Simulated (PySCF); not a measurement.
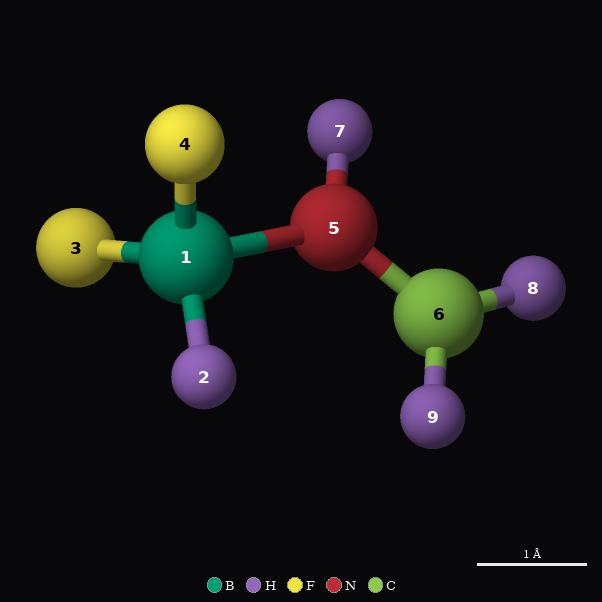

The atoms are numbered. Computed geometry: PBE0-D4/def2-TZVP optimisation. No frequency run is at hand to confirm it as a minimum.

> What is the geometry at N5?

N5 has 3 neighbours (B1 at 1.65, C6 at 1.26, H7 at 1.02 Å); the arrangement is trigonal planar.

> What is the geometry at C6?

C6 has 3 neighbours (N5 at 1.26, H8 at 1.09, H9 at 1.09 Å); the arrangement is trigonal planar.

> Describe the coordination of atom 1.

B1 has 4 neighbours (H2 at 1.22, F3 at 1.38, F4 at 1.38, N5 at 1.65 Å); the arrangement is tetrahedral.

> What is the dihedral angle F4–B1–N5–C6?

121° in size, that is anticlinal.

The PBE0-D4/def2-TZVP run behind this (9 atoms in its input) took 8 min of wall time on 4 threads of Arm Neoverse V2. The host was shared, so the time is rough.
